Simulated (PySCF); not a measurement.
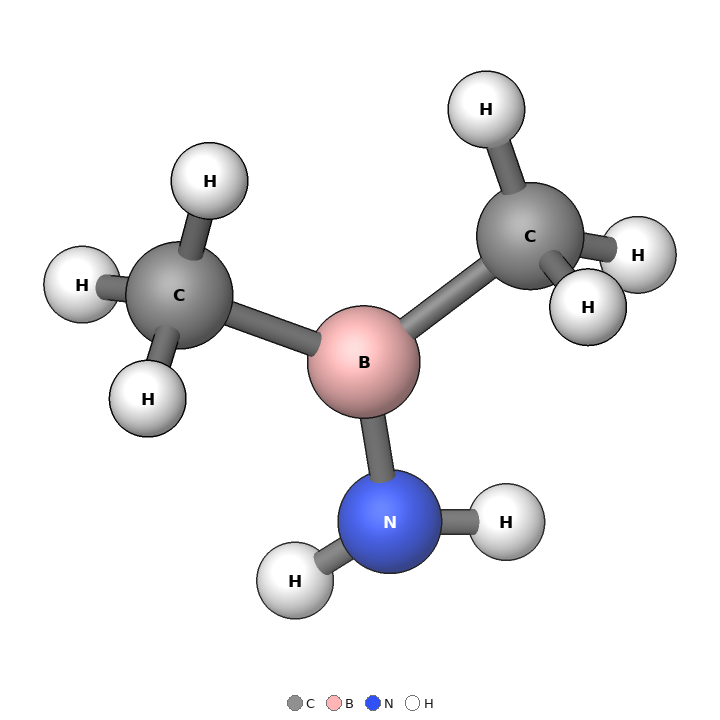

Geometry: a frame of a GFN2-xTB molecular-dynamics simulation, not a minimum. Level of theory: PBE0/pcSseg-1, gas phase (PySCF 2.14.0).

Predict the main results.

The species is C2H8BN (`CB(C)N`).
- dipole moment: 1.55 D
- HOMO energy (Kohn–Sham orbital): −7.80 eV
- LUMO energy (Kohn–Sham orbital): 1.00 eV
- HOMO–LUMO gap: 8.80 eV

Run time: the PBE0/pcSseg-1 NMR shielding run behind this (12 atoms in its input) took 14 s of wall time on one thread (processor not recorded).
